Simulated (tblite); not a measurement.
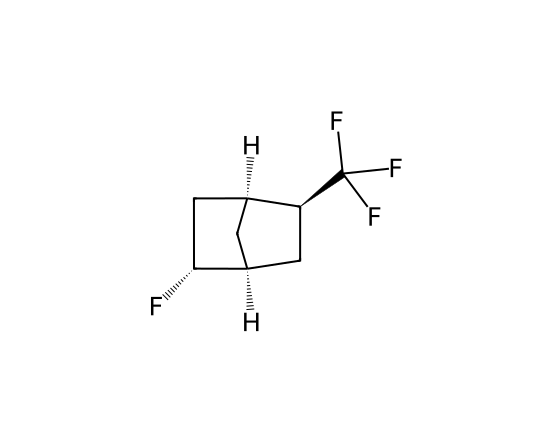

The picture comes from a calculation with tblite.

Give its SMILES.

F[C@@H]1C[C@@H]2C[C@H]1C[C@@H]2C(F)(F)F

What is the molecular formula?

C8H10F4.

An optimisation with GFN2-xTB gave a structure of which point group?

C1.

Timing: the GFN2-xTB harmonic vibrations run behind this (22 atoms in its input) took 1.4 s of wall time on 2 threads of Intel Xeon Platinum 8259CL, with a peak memory of 0.18 GiB. The host was shared with other jobs, which can slow a run.
